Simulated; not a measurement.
**LaHg₂: geometry relaxation (part 1 of 2)**

The run: geometry relaxation of LaHg₂ (slab, 9 atoms in the cell). Method and program: DFT PBE, scalar-relativistic, plane waves, PAW, no spin polarisation.

The input holds or restrains some coordinates. Forces given for the steps count only the free coordinates. It belongs to a series of runs on one base structure; here: clean slab, lower half held. Figures and captions count atoms from 1; the log counts them from 0 in places.

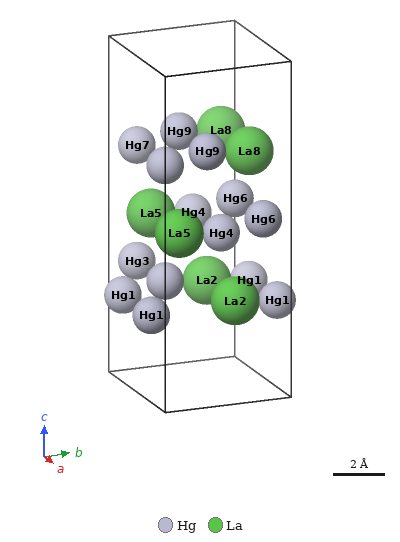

Fig. 1: The structure as given in the input (spheres-only view of the 2 × 1 repeat of the cell, with the vacuum cut short, seen slightly off an axis; atoms are numbered from 1 in the order of the input). An atom can appear more than once, as a periodic image.

## Results in brief

| quantity | value |
| --- | --- |
| outcome | converged under the restraints of the input |
| electrons treated | 153 |
| free energy | −101633.1672 eV |
| work function, top face | 3.37 eV |
| work function, bottom face | 3.39 eV |
| Fermi energy | 2.911 eV |
| gap on the k-point mesh | none (metallic) |
| final volume | 681.71 Å³ |
| work function (upper face) | 3.37 eV |
| largest force (length of the vector) at the end, held atoms and coordinates included | 0.457 eV/Å |
| hardware | 4 threads of Arm Neoverse V1, 24 GiB of memory available, shared host |
| wall time | 2.8 min (CPU time 11 min) |
| peak memory | 1.9 GiB |

## Notes

Warnings of the run: the k-point mesh lowers the symmetry that the run can use; the exchange-correlation potential is rough where the density is thin. Spin–orbit coupling is left out, which matters for Hg.

## Input
```yaml
crystal:
  lattice:
    - [5.0935483028, 0.0, 0.0]
    - [-2.5467741514, 5.6934532367, 0.0]
    - [0.0, 0.0, 23.5074110349]
  atoms:
    - { symbol: Hg, position: [0.5001147844, 0.0002295688, 0.3615880961] }
    - { symbol: La, position: [0.8001377413, 0.6002754826, 0.3813612252] }
    - { symbol: Hg, position: [0.1001606982, 0.2003213963, 0.4011343543] }
    - { symbol: Hg, position: [0.3002525257, 0.6005050513, 0.4802268709] }
    - { symbol: La, position: [0.6002754826, 0.2005509651, 0.5] }
    - { symbol: Hg, position: [0.9002984394, 0.8005968789, 0.5197731291] }
    - { symbol: Hg, position: [0.1003902669, 0.2007805339, 0.5988656457] }
    - { symbol: La, position: [0.4004132238, 0.8008264477, 0.6186387748] }
    - { symbol: Hg, position: [0.7004361807, 0.4008723614, 0.6384119039] }
basis:
  ecutwfc: 420
kpoints:
  mp_grid: { grid: [6, 5, 1] }
hamiltonian:
  xc: pbe
scf:
  occupations: { method: gaussian, width: 0.1 }
output:
  forces: true
  eigenvalues: true
  write_density: true
  write_potential: true
  elf: true
  volumetric_format: npy
relax:
  adjacent_minimum: "off"
  f_tol: 0.03
  max_steps: 70
  constraints: [{ sites: [0, 1, 2, 3] }]
efield:
  axis: 3
  dipole_correction: true
  ramp_width: 0.04
```

Launched with:
```bash
dft run input.yaml --threads 4 --pin off --max-ram 10240MiB --backend cpu --events-out ev --progress --plain --runs-dir out
```

## Output
```
Warning: crystal.symmetry: narrowed to the stabiliser of the k-point mesh — unitary ops 2 → 1; excluded 1 operation that carries a point of the 6×5×1 mesh (shift [0, 0, 0]) off the mesh (the run samples exactly the mesh kpoints.mp_grid names, as under crystal.symmetry.detect: false, and its converged state has the mesh's symmetry, not the crystal's; ε∞, the Born charges and the force constants of a linear response (`dielectric:` by the response, `phonons.method: dfpt`) are averaged over those of the crystal's operations that the state keeps within a tolerance, where `mesh_tensors`, `unaveraged_element` or `gamma_mean_max_change_ev_ang2` stands beside them; a row that `dielectric.field_direction` solves alone is averaged likewise, with nothing beside; a Γ-centred mesh of equal divisions is mapped onto itself by every operation and keeps the whole group, as does a half-shifted one under kpoints.further_shifts: images)
Engine: dft, aarch64-unknown-linux-gnu
Pseudopotentials: kind: paw
Pseudopotential: Hg, paw, valence charge 20, recommended cutoff 420 eV (normal), Hg.paw
Pseudopotential: La, paw, valence charge 11, recommended cutoff 420 eV (normal), La.paw
Functional definition: PBE
  parameter kappa = 0.804
  parameter beta = 0.06672455060314922
  exchange = pbe_x(kappa = kappa, mu = beta*pi^2/3)
  correlation = pbe_c(beta = beta)
Crystal: 9 atoms, lattice volume = 681.712 Å³
Basis set: ecut = 420 eV, 13369 PW (Γ), exchange–correlation on 72×90×320 points (8 copies of the dense FFT grid, shifted against one another)
Bands: 92, of which v1, the nominal top of the filled ones, is band 77 counted from 1 (76 counted from 0)
Symmetry: 1 space group operations
k-points: 16 of 30 (time reversal used)
Non-local potential: Hg, projectors of the file, l = 0: 3, l = 1: 2, l = 2: 2, l = 3: 1
Non-local potential: La, projectors of the file, l = 0: 3, l = 1: 2, l = 2: 2, l = 3: 3
PAW form: soft (Blöchl's): semilocal exchange-correlation on the pseudo side does not see the compensation charge
PAW one-centre angular grid: Hg, 590 points (default); XC on 64 Gauss nodes
PAW one-centre angular grid: La, 590 points (default); XC on 64 Gauss nodes
Initial density: superposition of atomic densities (neutral atoms: chi_scale 0, normalization atom), corrected by the library's trained network
Initial wavefunctions: pseudopotential atomic-orbital guess
Functional: x = pbe(κ = 0.804, μ = 0.2195149727645171), c = pbe(β = 0.06672455060314922)
SCF iter   1: F=—  HF=-101633.086955 eV  |F-HF|=—  |Δ(HF+E_count)|=         —  Δρ=2.36e-3  dr2=9.27e-2  ethr=1.77e-3  p=-0.000 e·Å  D=-1.19e-12 V/Å  ΔV_dip=0.00 eV  dr2_dipole=3.33e-6  V_vac-E_F(+/−)=3.38/3.38 eV  ⟨swp⟩=9.2  Hψ=6509  notcnv=0
efield: sawtooth ramp at fractional position 0.9800 (placed from the atoms, in the widest stretch of the axis that holds none; the zero of the levels goes with the place), width 0.0400; the density the first Hamiltonian is built on has a dipole p = -0.000 e·Å; the dipole correction subtracts the counter field D = -1.19e-12 V/Å, which shifts the + side's vacuum level by +0.00 eV against the − side's; the planar-averaged density in the ramp window peaks in size at 6.6e-6 e/Å³
preconditioner: auto → LDOS  [metal: Δε(μ)=0.028 eV  Ē_g=8.915 eV  σ=0.100 eV  W_gap=0.15  n_scr=104 (ndim 8)  ℏωp=14.2 eV  f_vac=0.587  D(μ)=10.30/eV (n_scr^D=58)  β→1.0]
SCF iter   2: F=—  HF=-101633.085290 eV  |F-HF|=—  |Δ(HF+E_count)|=   1.67e-3  Δρ=1.30e-3  dr2=2.41e-2  ethr=6.06e-5  p=0.000 e·Å  D=4.70e-5 V/Å  ΔV_dip=-0.00 eV  dr2_dipole=4.41e-6  V_vac-E_F(+/−)=3.37/3.37 eV  ⟨swp⟩=2.8  Hψ=2809  notcnv=0  defer=104
SCF iter   3: F=—  HF=-101633.083157 eV  |F-HF|=—  |Δ(HF+E_count)|=   2.13e-3  Δρ=7.60e-4  dr2=7.79e-3  ethr=1.57e-5  p=0.000 e·Å  D=1.28e-5 V/Å  ΔV_dip=-0.00 eV  dr2_dipole=1.43e-7  V_vac-E_F(+/−)=3.38/3.38 eV  ⟨swp⟩=2.4  Hψ=2439  notcnv=0  defer=104
SCF iter   4: F=—  HF=-101633.081869 eV  |F-HF|=—  |Δ(HF+E_count)|=   1.29e-3  Δρ=2.20e-4  dr2=9.30e-4  ethr=5.09e-6  p=-0.000 e·Å  D=-1.62e-6 V/Å  ΔV_dip=0.00 eV  dr2_dipole=3.73e-8  V_vac-E_F(+/−)=3.39/3.39 eV  ⟨swp⟩=2.0  Hψ=2121  notcnv=0  defer=2
SCF iter   5: F=—  HF=-101633.081815 eV  |F-HF|=—  |Δ(HF+E_count)|=   5.36e-5  Δρ=9.84e-5  dr2=1.08e-4  ethr=6.08e-7  p=-0.000 e·Å  D=-1.87e-6 V/Å  ΔV_dip=0.00 eV  dr2_dipole=1.20e-8  V_vac-E_F(+/−)=3.39/3.39 eV  ⟨swp⟩=2.0  Hψ=2523  notcnv=0  defer=2
SCF iter   6: F=—  HF=-101633.081817 eV  |F-HF|=—  |Δ(HF+E_count)|=   1.58e-6  Δρ=4.81e-5  dr2=2.43e-5  ethr=7.04e-8  p=-0.000 e·Å  D=-9.72e-7 V/Å  ΔV_dip=0.00 eV  dr2_dipole=2.88e-9  V_vac-E_F(+/−)=3.39/3.39 eV  ⟨swp⟩=2.1  Hψ=2430  notcnv=0  defer=2
SCF iter   7: F=-101633.081814 eV  HF=-101633.081817 eV  |F-HF|=3.56e-6  |Δ(HF+E_count)|=   5.99e-7  Δρ=1.99e-5  dr2=6.23e-6  ethr=1.47e-8  p=0.000 e·Å  D=3.25e-8 V/Å  ΔV_dip=-0.00 eV  dr2_dipole=6.16e-13  V_vac-E_F(+/−)=3.39/3.39 eV  ⟨swp⟩=24.9  Hψ=17186  notcnv=0
SCF 1 converged in 7 iterations: F = -101633.081814 eV  dr2 = 6.23e-6
  greatest PAW one-centre occupation: 1.000 electrons in one spin orbital (limit 2), on the Hg atom at site 3 (counted from 0), in its partial waves of l = 0
relax step   1: F+E_penalty+E_count = -101633.08181392 eV  Δ(F+E_penalty+E_count) = +0.000e0 eV  max|allowed force component| = 4.557e-1 eV/Å  Δτ_max = 0.0000 Å  (7 SCF iters, dr2 threshold 2.25e-5 eV, accepted)
Initial density: handed on by an earlier stage of this run
Initial wavefunctions: those handed on with the density
iter 1 solved again at ethr=2.60e-5 eV; its pass at ethr=3.10e-3 eV (dr2=3.98e-2 eV) is discarded
SCF iter   1: F=—  HF=-101633.163620 eV  |F-HF|=—  |Δ(HF+E_count)|=         —  Δρ=2.15e-3  dr2=4.47e-2  ethr=2.60e-5  p=-0.000 e·Å  D=-4.28e-7 V/Å  ΔV_dip=0.00 eV  dr2_dipole=3.34e-4  V_vac-E_F(+/−)=3.42/3.42 eV  ⟨swp⟩=2.9  Hψ=5313  notcnv=0  defer=8
efield: sawtooth ramp at fractional position 0.9800 (handed on by an earlier solve), width 0.0400; the density the first Hamiltonian is built on has a dipole p = -0.000 e·Å; the dipole correction subtracts the counter field D = -4.28e-7 V/Å, which shifts the + side's vacuum level by +0.00 eV against the − side's; the planar-averaged density in the ramp window peaks in size at 4.7e-6 e/Å³
preconditioner: auto → LDOS  [metal: Δε(μ)=0.016 eV  Ē_g=8.922 eV  σ=0.100 eV  W_gap=0.09  n_scr=104 (ndim 8)  ℏωp=14.2 eV  f_vac=0.592  D(μ)=10.31/eV (n_scr^D=58)  β→1.0]
SCF iter   2: F=—  HF=-101633.159628 eV  |F-HF|=—  |Δ(HF+E_count)|=   3.99e-3  Δρ=1.16e-3  dr2=1.69e-2  ethr=2.60e-5  p=-0.002 e·Å  D=-4.00e-4 V/Å  ΔV_dip=0.01 eV  dr2_dipole=2.03e-3  V_vac-E_F(+/−)=3.41/3.40 eV  ⟨swp⟩=3.5  Hψ=3097  notcnv=0  defer=25
SCF iter   3: F=—  HF=-101633.157009 eV  |F-HF|=—  |Δ(HF+E_count)|=   2.62e-3  Δρ=3.75e-4  dr2=1.51e-3  ethr=1.10e-5  p=-0.000 e·Å  D=-7.65e-5 V/Å  ΔV_dip=0.00 eV  dr2_dipole=1.11e-5  V_vac-E_F(+/−)=3.40/3.40 eV  ⟨swp⟩=2.0  Hψ=2540  notcnv=0  defer=19
SCF iter   4: F=—  HF=-101633.156923 eV  |F-HF|=—  |Δ(HF+E_count)|=   8.57e-5  Δρ=1.25e-4  dr2=1.72e-4  ethr=9.87e-7  p=-0.001 e·Å  D=-2.23e-4 V/Å  ΔV_dip=0.01 eV  dr2_dipole=3.93e-6  V_vac-E_F(+/−)=3.40/3.39 eV  ⟨swp⟩=2.1  Hψ=2389  notcnv=0  defer=24
SCF iter   5: F=—  HF=-101633.156914 eV  |F-HF|=—  |Δ(HF+E_count)|=   9.52e-6  Δρ=4.79e-5  dr2=2.54e-5  ethr=1.12e-7  p=-0.001 e·Å  D=-2.40e-4 V/Å  ΔV_dip=0.01 eV  dr2_dipole=3.99e-7  V_vac-E_F(+/−)=3.40/3.39 eV  ⟨swp⟩=2.0  Hψ=2580  notcnv=0  defer=24
SCF iter   6: F=-101633.156914 eV  HF=-101633.156914 eV  |F-HF|=2.31e-8  |Δ(HF+E_count)|=   3.55e-7  Δρ=1.29e-5  dr2=2.16e-6  ethr=8.48e-9  p=-0.001 e·Å  D=-2.57e-4 V/Å  ΔV_dip=0.01 eV  dr2_dipole=9.35e-10  V_vac-E_F(+/−)=3.40/3.39 eV  ⟨swp⟩=25.8  Hψ=17413  notcnv=0
SCF 2 converged in 6 iterations: F = -101633.156914 eV  dr2 = 2.16e-6
relax step   2: F+E_penalty+E_count = -101633.15691425 eV  Δ(F+E_penalty+E_count) = -7.510e-2 eV  max|allowed force component| = 1.703e-1 eV/Å  Δτ_max = 0.1728 Å  (6 SCF iters, dr2 threshold 1.30e-5 eV, accepted)
SCF iter   1: F=—  HF=-101633.168176 eV  |F-HF|=—  |Δ(HF+E_count)|=         —  Δρ=1.27e-3  dr2=1.53e-2  ethr=1.00e-4  p=-0.001 e·Å  D=-2.57e-4 V/Å  ΔV_dip=0.01 eV  dr2_dipole=2.22e-3  V_vac-E_F(+/−)=3.41/3.40 eV  ⟨swp⟩=5.1  Hψ=3461  notcnv=0  defer=16
efield: sawtooth ramp at fractional position 0.9800 (handed on by an earlier solve), width 0.0400; the density the first Hamiltonian is built on has a dipole p = -0.001 e·Å; the dipole correction subtracts the counter field D = -2.57e-4 V/Å, which shifts the + side's vacuum level by +0.01 eV against the − side's; the planar-averaged density in the ramp window peaks in size at 5.3e-6 e/Å³
preconditioner: auto → LDOS  [metal: Δε(μ)=0.041 eV  Ē_g=8.934 eV  σ=0.100 eV  W_gap=0.22  n_scr=104 (ndim 8)  ℏωp=14.2 eV  f_vac=0.592  D(μ)=10.41/eV (n_scr^D=58)  β→1.0]
SCF iter   2: F=—  HF=-101633.167920 eV  |F-HF|=—  |Δ(HF+E_count)|=   2.56e-4  Δρ=7.48e-4  dr2=5.18e-3  ethr=1.00e-5  p=0.001 e·Å  D=2.11e-4 V/Å  ΔV_dip=-0.00 eV  dr2_dipole=3.25e-5  V_vac-E_F(+/−)=3.39/3.39 eV  ⟨swp⟩=2.1  Hψ=2727  notcnv=0  defer=19
SCF iter   3: F=—  HF=-101633.166645 eV  |F-HF|=—  |Δ(HF+E_count)|=   1.27e-3  Δρ=2.56e-4  dr2=7.67e-4  ethr=3.38e-6  p=0.003 e·Å  D=7.64e-4 V/Å  ΔV_dip=-0.02 eV  dr2_dipole=9.13e-5  V_vac-E_F(+/−)=3.38/3.39 eV  ⟨swp⟩=2.0  Hψ=2529  notcnv=0  defer=19
SCF iter   4: F=—  HF=-101633.166641 eV  |F-HF|=—  |Δ(HF+E_count)|=   4.72e-6  Δρ=8.81e-5  dr2=1.22e-4  ethr=5.01e-7  p=0.004 e·Å  D=9.73e-4 V/Å  ΔV_dip=-0.02 eV  dr2_dipole=1.23e-5  V_vac-E_F(+/−)=3.37/3.39 eV  ⟨swp⟩=2.1  Hψ=2426  notcnv=0  defer=19
SCF iter   5: F=—  HF=-101633.166633 eV  |F-HF|=—  |Δ(HF+E_count)|=   7.53e-6  Δρ=2.93e-5  dr2=9.75e-6  ethr=7.97e-8  p=0.004 e·Å  D=1.12e-3 V/Å  ΔV_dip=-0.03 eV  dr2_dipole=9.50e-8  V_vac-E_F(+/−)=3.37/3.39 eV  ⟨swp⟩=2.0  Hψ=2349  notcnv=0  defer=19
SCF iter   6: F=-101633.166634 eV  HF=-101633.166634 eV  |F-HF|=1.02e-7  |Δ(HF+E_count)|=   9.63e-7  Δρ=8.23e-6  dr2=8.40e-7  ethr=1.18e-9  p=0.004 e·Å  D=1.19e-3 V/Å  ΔV_dip=-0.03 eV  dr2_dipole=1.02e-9  V_vac-E_F(+/−)=3.37/3.39 eV  ⟨swp⟩=24.8  Hψ=17170  notcnv=0
SCF 3 converged in 6 iterations: F = -101633.166634 eV  dr2 = 8.40e-7
relax step   3: F+E_penalty+E_count = -101633.16663432 eV  Δ(F+E_penalty+E_count) = -9.720e-3 eV  max|allowed force component| = 3.583e-2 eV/Å  Δτ_max = 0.1201 Å  (6 SCF iters, dr2 threshold 1.81e-6 eV, accepted)
SCF iter   1: F=—  HF=-101633.167345 eV  |F-HF|=—  |Δ(HF+E_count)|=         —  Δρ=2.26e-4  dr2=1.37e-3  ethr=1.84e-6  p=0.004 e·Å  D=1.19e-3 V/Å  ΔV_dip=-0.03 eV  dr2_dipole=2.33e-4  V_vac-E_F(+/−)=3.37/3.39 eV  ⟨swp⟩=4.0  Hψ=2849  notcnv=0  defer=2
efield: sawtooth ramp at fractional position 0.9800 (handed on by an earlier solve), width 0.0400; the density the first Hamiltonian is built on has a dipole p = 0.004 e·Å; the dipole correction subtracts the counter field D = 1.19e-3 V/Å, which shifts the + side's vacuum level by -0.03 eV against the − side's; the planar-averaged density in the ramp window peaks in size at 5.2e-6 e/Å³
preconditioner: auto → LDOS  [metal: Δε(μ)=0.037 eV  Ē_g=8.942 eV  σ=0.100 eV  W_gap=0.20  n_scr=104 (ndim 8)  ℏωp=14.2 eV  f_vac=0.592  D(μ)=10.35/eV (n_scr^D=58)  β→1.0]
SCF iter   2: F=—  HF=-101633.167206 eV  |F-HF|=—  |Δ(HF+E_count)|=   1.39e-4  Δρ=1.42e-4  dr2=2.09e-4  ethr=8.98e-7  p=0.005 e·Å  D=1.30e-3 V/Å  ΔV_dip=-0.03 eV  dr2_dipole=2.83e-6  V_vac-E_F(+/−)=3.37/3.40 eV  ⟨swp⟩=2.1  Hψ=2425  notcnv=0  defer=5
SCF iter   3: F=—  HF=-101633.167180 eV  |F-HF|=—  |Δ(HF+E_count)|=   2.61e-5  Δρ=6.29e-5  dr2=5.29e-5  ethr=1.37e-7  p=0.005 e·Å  D=1.27e-3 V/Å  ΔV_dip=-0.03 eV  dr2_dipole=4.38e-8  V_vac-E_F(+/−)=3.37/3.40 eV  ⟨swp⟩=2.0  Hψ=2522  notcnv=0  defer=5
SCF iter   4: F=—  HF=-101633.167215 eV  |F-HF|=—  |Δ(HF+E_count)|=   3.55e-5  Δρ=2.19e-5  dr2=9.05e-6  ethr=3.45e-8  p=0.005 e·Å  D=1.26e-3 V/Å  ΔV_dip=-0.03 eV  dr2_dipole=1.42e-7  V_vac-E_F(+/−)=3.37/3.40 eV  ⟨swp⟩=2.0  Hψ=1985  notcnv=0  defer=5
SCF iter   5: F=—  HF=-101633.167215 eV  |F-HF|=—  |Δ(HF+E_count)|=   5.57e-7  Δρ=1.17e-5  dr2=1.82e-6  ethr=5.91e-9  p=0.005 e·Å  D=1.24e-3 V/Å  ΔV_dip=-0.03 eV  dr2_dipole=4.53e-8  V_vac-E_F(+/−)=3.37/3.39 eV  ⟨swp⟩=2.0  Hψ=2517  notcnv=0  defer=5
SCF iter   6: F=—  HF=-101633.167215 eV  |F-HF|=—  |Δ(HF+E_count)|=   1.21e-7  Δρ=3.50e-6  dr2=1.58e-7  ethr=1.19e-9  p=0.005 e·Å  D=1.23e-3 V/Å  ΔV_dip=-0.03 eV  dr2_dipole=3.06e-9  V_vac-E_F(+/−)=3.37/3.39 eV  ⟨swp⟩=2.0  Hψ=2610  notcnv=0  defer=5
SCF iter   7: F=-101633.167215 eV  HF=-101633.167215 eV  |F-HF|=6.36e-9  |Δ(HF+E_count)|=   8.19e-8  Δρ=1.49e-6  dr2=3.02e-8  ethr=6.54e-11  p=0.005 e·Å  D=1.23e-3 V/Å  ΔV_dip=-0.03 eV  dr2_dipole=3.19e-10  V_vac-E_F(+/−)=3.37/3.39 eV  ⟨swp⟩=21.4  Hψ=12964  notcnv=0
SCF 4 converged in 7 iterations: F = -101633.167215 eV  dr2 = 3.02e-8
relax step   4: F+E_penalty+E_count = -101633.16721483 eV  Δ(F+E_penalty+E_count) = -5.805e-4 eV  max|allowed force component| = 9.596e-3 eV/Å  Δτ_max = 0.0121 Å  (7 SCF iters, accepted)
```

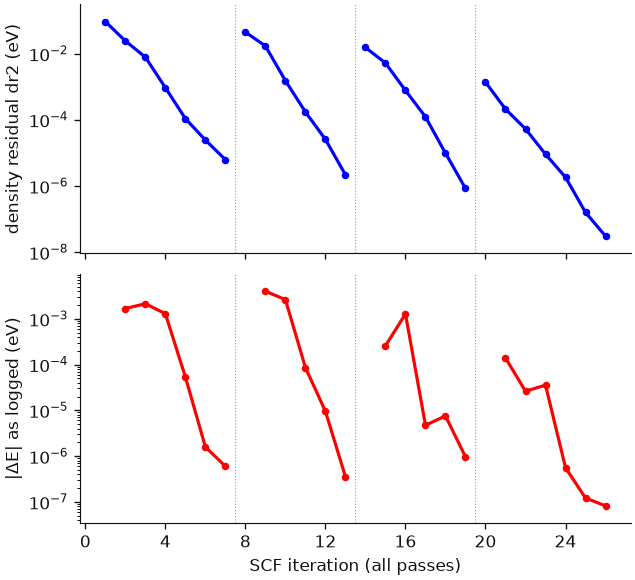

Fig. 2: Convergence of the self-consistent field: density residual dr2 and size of the energy change against the SCF iteration. The dotted lines part the SCF passes of the relaxation: geometry steps, rejected trials and re-solves on a re-selected basis. The passes take 7, 6, 6 and 7 iterations.

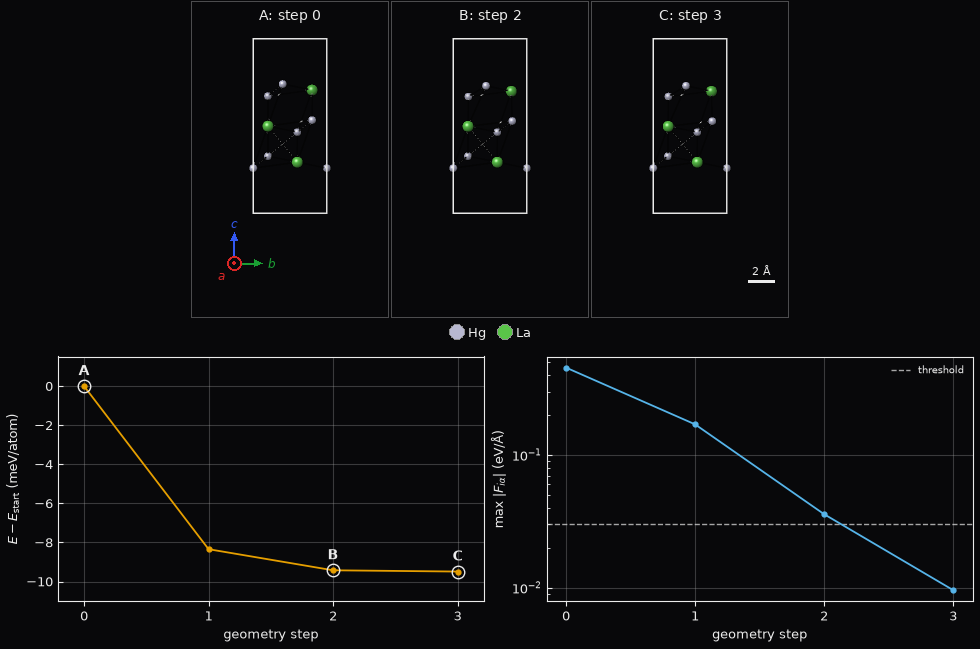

Fig. 3: Frames of the restrained relaxation (ball-and-stick view of the cell of the calculation, with the vacuum cut short, along the a axis) above the curves, on which the letters mark them (the first geometry is step 0 here and step 1 in the log).
